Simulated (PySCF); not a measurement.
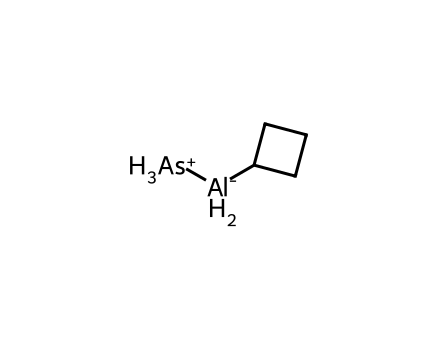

The drawing above gives the connectivity. The computed structure is the end point of a PBE0-D3(BJ)/def2-SVP optimisation. No frequency run is at hand to confirm it as a minimum.

What does the molecule look like in three dimensions?

The molecule is C4H12AlAs. As SMILES it reads `[AsH3+][AlH2-][CH]1CCC1`. Coordination, clear cases only: 1 As tetrahedral.

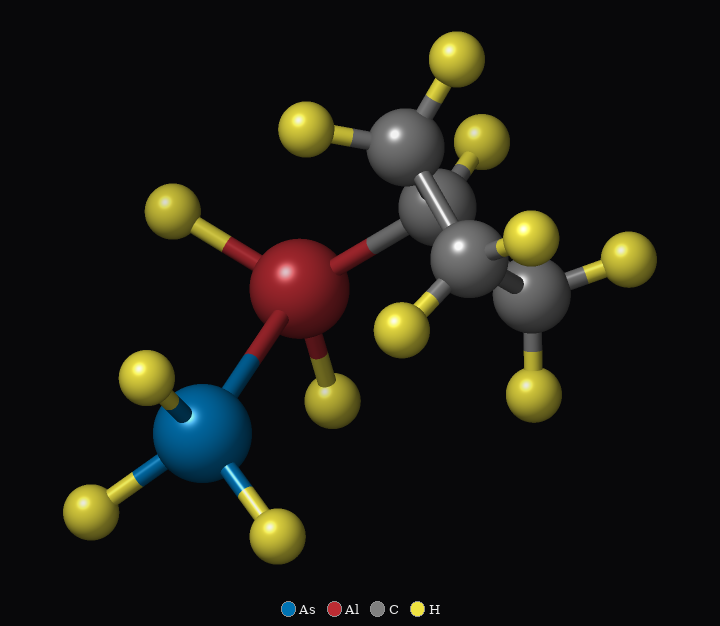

Time and hardware: the PBE0-D3(BJ)/def2-SVP geometry optimisation behind this (18 atoms in its input) took 4.3 min on one thread (processor not recorded).
